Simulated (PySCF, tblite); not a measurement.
# C₄H₆BrFO: geometry, infrared bands and NMR shifts

What infrared bands and NMR shifts should C₄H₆BrFO (`FCC1(Br)COC1`) show?

Computed with tblite 0.8.0 and PySCF 2.14.0, with density-fitted response routines of our own, on a single molecule in the gas phase. Atoms count from 0, in the outputs and in this text.

### 1 The starting structure

13 atoms, charge 0, multiplicity 1; geometry from: force field or distance geometry start.

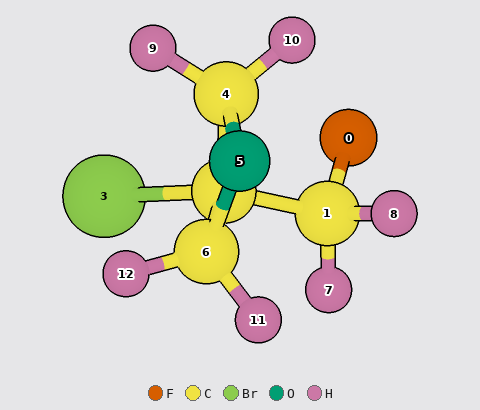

As it starts; fluorine orange, carbon yellow, bromine green, oxygen teal, hydrogen pink, atoms numbered; sticks join atoms by distance.

### 2 Relaxing the molecule with GFN2-xTB

What the job is given:

```
{"job": {"kind": "relax", "xc": "GFN2-xTB", "basis": "xTB"}, "charge": 0, "multiplicity": 1}
F      2.321300     0.609800    -0.170700
C      1.414300    -0.358300     0.146100
C      0.088000    -0.030600    -0.466600
Br     0.127200    -0.003300    -2.427000
C     -0.618000     1.177200     0.190900
O     -1.437500     0.295600     1.000100
C     -1.091900    -0.816200     0.133500
H      1.818300    -1.312800    -0.203600
H      1.374400    -0.411700     1.249800
H     -1.251500     1.796500    -0.459600
H      0.012700     1.826500     0.794400
H     -0.828900    -1.714100     0.714100
H     -1.932800    -1.058200    -0.519300
```

Run with:

```bash
$ OMP_NUM_THREADS=1 python probes_run.py task.json out
```

The driver reads the jobs from task.json and runs them one after another.

Output:

```text
step      E/eV     max force
  0    -665.87460    1.545
  1    -665.92772    0.304
  2    -665.93615    0.220
  3    -665.94200    0.275
  4    -665.94857    0.226
  5    -665.95172    0.150
  6    -665.95316    0.079
  7    -665.95388    0.068
  8    -665.95439    0.059
  9    -665.95471    0.047
 10    -665.95494    0.044
 11    -665.95518    0.052
 12    -665.95551    0.059
 13    -665.95590    0.053
 14    -665.95633    0.051
 15    -665.95684    0.064
 16    -665.95749    0.076
 17    -665.95823    0.085
 18    -665.95885    0.071
 19    -665.95922    0.040
 20    -665.95948    0.045
 21    -665.95975    0.047
 22    -665.96001    0.046
 23    -665.96022    0.041
 24    -665.96042    0.039
 25    -665.96066    0.047
 26    -665.96093    0.055
 27    -665.96113    0.037
 28    -665.96123    0.027
 29    -665.96128    0.025
 30    -665.96133    0.020
 31    -665.96140    0.025
 32    -665.96147    0.023
 33    -665.96152    0.019
 34    -665.96158    0.021
 35    -665.96163    0.022
 36    -665.96167    0.015
 37    -665.96169    0.011
 38    -665.96171    0.009
```

The steps of the relaxation: (not every step is listed)

```csv
step,energy from step 0 (eV),largest force (eV/Å)
0,0.0000,1.5454
1,-0.0531,0.3036
2,-0.0616,0.2196
3,-0.0674,0.2746
4,-0.0740,0.2256
5,-0.0771,0.1497
6,-0.0786,0.0790
7,-0.0793,0.0682
8,-0.0798,0.0586
10,-0.0803,0.0439
12,-0.0809,0.0594
14,-0.0817,0.0508
16,-0.0829,0.0756
18,-0.0842,0.0711
20,-0.0849,0.0448
22,-0.0854,0.0456
24,-0.0858,0.0395
26,-0.0863,0.0550
28,-0.0866,0.0266
30,-0.0867,0.0199
32,-0.0869,0.0227
33,-0.0869,0.0186
34,-0.0870,0.0212
35,-0.0870,0.0224
36,-0.0871,0.0146
37,-0.0871,0.0114
38,-0.0871,0.0091
```

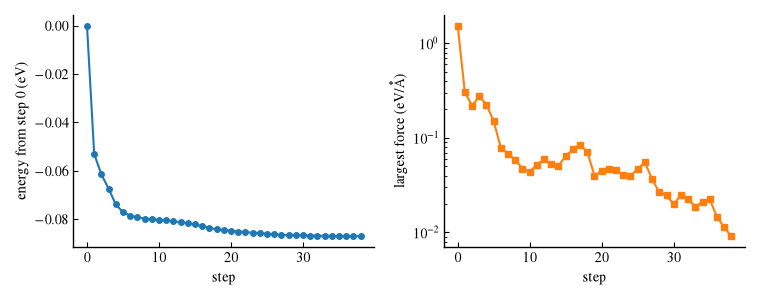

Energy and force, step by step.

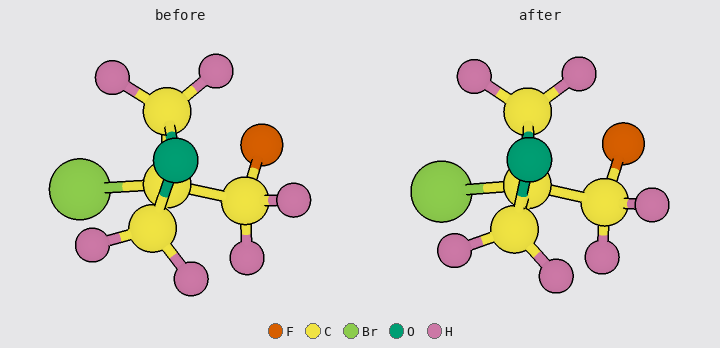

Before and after, at one scale.

Distances of close pairs at the start and the end, largest changes first:

```csv
bond,before (Å),after (Å),change (Å)
O5–C6,1.451,1.426,-0.025
C4–O5,1.450,1.429,-0.021
C1–C2,1.497,1.518,+0.021
C2–C4,1.546,1.532,-0.014
C1–H8,1.106,1.097,-0.009
C2–C6,1.539,1.531,-0.008
C6–H11,1.101,1.093,-0.008
C2–Br3,1.961,1.955,-0.006
```

The next job starts from the end point, and lists it.

### 3 Harmonic vibrations with GFN2-xTB

What the job is given:

```
{"job": {"kind": "ir", "xc": "GFN2-xTB", "basis": "xTB"}, "charge": 0, "multiplicity": 1}
F      2.307135     0.644590    -0.129623
C      1.421193    -0.365480     0.122917
C      0.052999    -0.028733    -0.441701
Br     0.118888    -0.028322    -2.395104
C     -0.623097     1.186124     0.200708
O     -1.514388     0.329564     0.917883
C     -1.103577    -0.817997     0.177840
H      1.828012    -1.277784    -0.327280
H      1.361554    -0.474135     1.212601
H     -1.159413     1.833221    -0.499210
H      0.004590     1.791861     0.858103
H     -0.830103    -1.657146     0.822647
H     -1.868181    -1.135276    -0.537509
```

Output:

```text
mode    cm-1     km/mol
  1      70.3      5.45
  2      98.8     10.69
  3     172.0      4.17
  4     250.7      4.24
  5     283.8      5.35
  6     302.5      3.27
  7     405.2      6.16
  8     519.2     10.70
  9     791.7      4.14
 10     873.6      1.52
 11     934.2      2.46
 12     947.3      1.17
 13    1017.5      9.33
 14    1054.1     39.32
 15    1064.7     85.63
 16    1092.5      7.78
 17    1101.7      3.65
 18    1106.2      2.62
 19    1130.0     21.69
 20    1215.2     15.09
 21    1221.0      7.79
 22    1250.2      1.74
 23    1273.2      1.76
 24    1317.6      4.07
 25    1435.3      9.19
 26    1467.1      0.84
 27    1476.2      9.14
 28    2936.4      4.78
 29    2939.7     24.28
 30    2946.0     35.49
 31    2952.2     10.43
 32    2959.7     22.75
 33    2971.3     20.67
```

Which atoms move in the most intense modes:

```csv
cm⁻¹,km/mol,atoms
1054,39.3,"C1 47 %, F0 33 %"
1065,85.6,"O5 42 %, C4 21 %, C6 21 %"
1130,21.7,"H12 17 %, O5 16 %, C2 11 %, H9 11 %"
1215,15.1,"H8 31 %, C2 30 %, H7 12 %"
2940,24.3,"H8 45 %, H12 34 %"
2946,35.5,H9 77 %
2960,22.8,"H11 71 %, H12 22 %"
2971,20.7,"H10 82 %, H9 11 %"
```

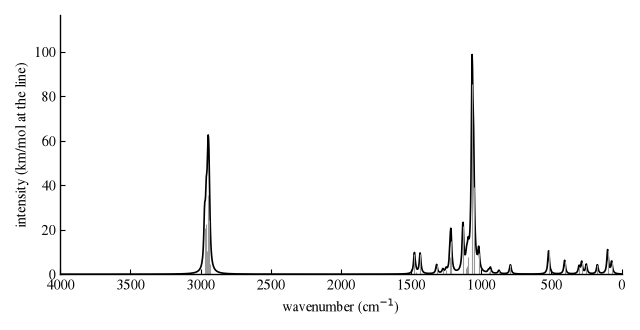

The infrared spectrum from these modes, unscaled. Lines are broadened to a width of 14 cm⁻¹ (Lorentzian).

### 4 NMR shieldings: PBE0/pcSseg-1

The job, as its differences from that of step 3:

```diff
@@ -1,2 +1,2 @@
-{"job": {"kind": "ir", "xc": "GFN2-xTB", "basis": "xTB"}, "charge": 0, "multiplicity": 1}
+{"job": {"kind": "nmr", "xc": "PBE0", "basis": "pcSseg-1"}, "charge": 0, "multiplicity": 1}
 F      2.307135     0.644590    -0.129623
```

Method: GIAO PBE0/pcSseg-1 NMR shielding, non-relativistic, gas phase.

Output:

```text
coarse grid: 53368 points
cycle   1  E = -2904.1497604043  dE = -2.153e-01  |g| = 9.666e-01  |ddm| = 3.271e+00
cycle   2  E = -2904.0268841668  dE =  1.229e-01  |g| = 1.150e+00  |ddm| = 1.405e+00
cycle   3  E = -2904.2333689175  dE = -2.065e-01  |g| = 2.541e-01  |ddm| = 1.070e+00
cycle   4  E = -2904.2437158685  dE = -1.035e-02  |g| = 4.972e-02  |ddm| = 1.758e-01
cycle   5  E = -2904.2439510178  dE = -2.351e-04  |g| = 1.737e-02  |ddm| = 4.602e-02
cycle   6  E = -2904.2440073462  dE = -5.633e-05  |g| = 3.129e-03  |ddm| = 1.596e-02
cycle   7  E = -2904.2440088538  dE = -1.508e-06  |g| = 8.064e-04  |ddm| = 3.137e-03
final grid: 112952 points
cycle   8  E = -2904.2441114036  dE =  1.730e-08  |g| = 9.864e-04  |ddm| = 2.359e-03
cycle   9  E = -2904.2441112428  dE =  1.608e-07  |g| = 1.292e-03  |ddm| = 1.916e-03
cycle  10  E = -2904.2441115980  dE = -3.552e-07  |g| = 1.583e-04  |ddm| = 1.105e-03
cycle  11  E = -2904.2441116026  dE = -4.562e-09  |g| = 1.189e-05  |ddm| = 1.579e-04
cycle  12  E = -2904.2441116026  dE = -1.410e-11  |g| = 6.519e-06  |ddm| = 1.913e-05
converged SCF energy = -2904.2441116026

GIAO shielding tensors (ppm)
atom      isotropic    diamagn.    paramagn.     s11        s22        s33       span
  0 F      414.879     470.650     -55.771    382.702    401.704    460.230     77.528
  1 C       94.300     239.189    -144.889     68.069     84.741    130.090     62.021
  2 C      117.442     245.101    -127.659    101.150    107.849    143.326     42.177
  3 Br    2017.286    3121.445   -1104.159   1406.079   1700.743   2945.037   1538.958
  4 C      100.802     245.359    -144.557     76.113     81.820    144.473     68.361
  5 O      327.068     395.348     -68.280    254.013    362.677    364.515    110.502
  6 C      102.462     245.782    -143.320     77.351     83.602    146.432     69.081
  7 H       26.776      27.721      -0.944     23.311     26.673     30.344      7.033
  8 H       26.371      28.274      -1.902     22.044     26.980     30.090      8.046
  9 H       26.438      29.131      -2.694     23.140     27.265     28.908      5.768
 10 H       26.640      29.101      -2.461     23.765     26.441     29.715      5.950
 11 H       27.173      29.348      -2.175     24.466     26.250     30.804      6.337
 12 H       26.502      29.152      -2.650     22.879     27.541     29.085      6.207
```

Run time: 45 s. Hardware: 1 thread of Arm Neoverse N1, shared host; peak memory 0.74 GiB.

The references, computed at this level on geometries of the same kind, shield at (ppm): ¹H TMS 31.72, ¹³C TMS 186.9, ¹⁹F CFCl3 170.9, ¹⁷O H2O 336.1, ⁷⁹Br HBr 2622. Their shielding less the atom's gives the shift. The references are single molecules in the gas phase, so shifts against H2O, NH3, PH3, H3PO4 or CFCl3 are not on the usual liquid scales and can be off by tens of ppm. Atoms listed in one row are averaged.

```csv
atoms,environment,σ (ppm),δ (ppm),δ scaled to CDCl3
C1,sp3 CH2 bonded to F,94.3,92.6,88.5
"C4, C6",sp3 CH2 bonded to O,101.6,85.3,81.3
C2,fully substituted sp3 carbon bonded to Br,117.4,69.5,51.1
"H9, H12",hydrogen on an sp3 CH2 bonded to O,26.47,5.25,5.05
"H7, H8",hydrogen on an sp3 CH2 bonded to F,26.57,5.14,4.95
"H10, H11",hydrogen on an sp3 CH2 bonded to O,26.91,4.81,4.64
F0,fluorine on an sp3 carbon,414.9,-243.9,–
Br3,bromine bonded to C,2017,605,–
O5,ether oxygen,327.1,9.0,–
```

The scaled column applies a straight-line fit of computed shieldings to shifts measured in CDCl3, with any fitted terms for Cl, Br or S neighbours, and one for carbons that bear F (root-mean-square error 0.16 ppm for H, 1.9 ppm for C).

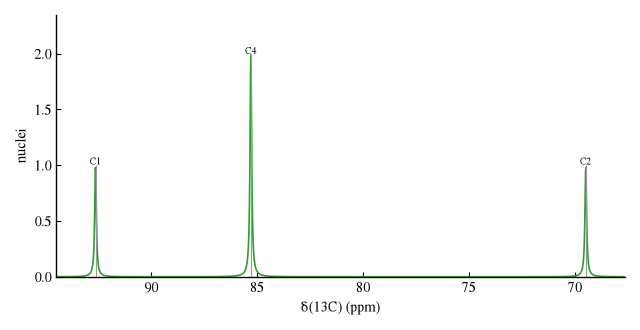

¹³C lines at the computed shifts, without couplings. Lines are broadened to a width of 0.09 ppm (Lorentzian).

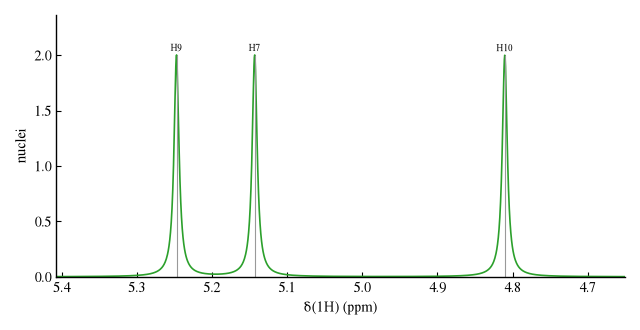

¹H lines at the computed shifts, without couplings. Lines are broadened to a width of 0.01 ppm (Lorentzian).

Charges from the same density, by scheme (e):

```csv
atoms,Mulliken,IAO,Hirshfeld,ESP fit
F0,-0.32,-0.32,-0.11,-0.19
C1,0.35,0.04,0.02,0.02
C2,-0.67,-0.04,0.02,-0.40
Br3,-0.07,-0.07,-0.04,-0.04
"C4, C6",0.26,-0.05,0.00,0.33
O5,-0.50,-0.42,-0.17,-0.47
```

IAO charges:

F0 -0.32; C1 0.04; C2 -0.04; Br3 -0.07; C4 -0.05; O5 -0.42; C6 -0.05; H7 0.15; H8 0.15; H9 0.15; H10 0.15; H11 0.14; H12 0.15

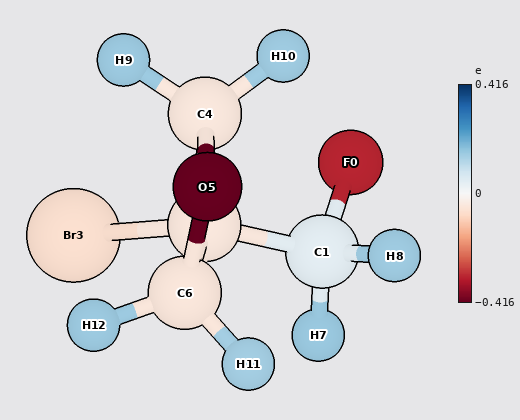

IAO charges, as colours on the atoms.

Mayer bond orders: F0–C1 0.91, C1–C2 0.95, C2–Br3 1.02, C2–C4 0.93, C4–O5 0.92, O5–C6 0.93, C6–C2 0.94.

Ring of atoms C2, C4, O5, C6: NICS(0) -0.3, NICS(1) 1.4, NICS(1)zz 4.0 ppm (means of both faces).

### 5 Results

| quantity | value |
| --- | --- |
| strongest single infrared mode (GFN2-xTB) | 1065 cm⁻¹, 86 km/mol |
| zero-point energy (GFN2-xTB) | 59.4 kcal/mol |
| ¹³C shifts against TMS (PBE0/pcSseg-1, means over atoms taken as alike) | 92.6, 85.3, 69.5 ppm |
| ¹H shifts against TMS (PBE0/pcSseg-1, means over atoms taken as alike) | 5.25, 5.14, 4.81 ppm |
| ¹⁹F shifts against CFCl3 (PBE0/pcSseg-1) | -243.9 ppm |
| ⁷⁹Br shifts against HBr (PBE0/pcSseg-1) | 605 ppm |
| ¹⁷O shifts against H2O (PBE0/pcSseg-1) | 9.0 ppm |

**Reading.** The optimisation took 38 steps and gained 0.087 eV; among the close pairs (by a distance rule), O5–C6 changed most, from 1.451 to 1.426 Å. All 33 modes are real, so the xTB geometry is a minimum. The strongest single mode, at 1065 cm⁻¹, has its largest shares on O5, C4 and C6 (the list is cut at 3 atoms). GFN2-xTB is a fitted tight-binding method: band positions and strengths are rough. Its intensities can rank the bands wrongly. C2 stands next to heavy halogen, whose spin-orbit shielding this run leaves out, so the computed shift lies too far downfield, most of all for carbon beside Br or I. The most deshielded carbon is C1 (sp3 CH2 bonded to F), at 92.6 ppm: pulled downfield by the heteroatom. At PBE0/pcSseg-1: The widest tensor belongs to Br3: span 1539 ppm, with a paramagnetic part of -1104 ppm. Spin-orbit coupling is left out, which matters for shieldings and couplings at and beside the heavy atoms.
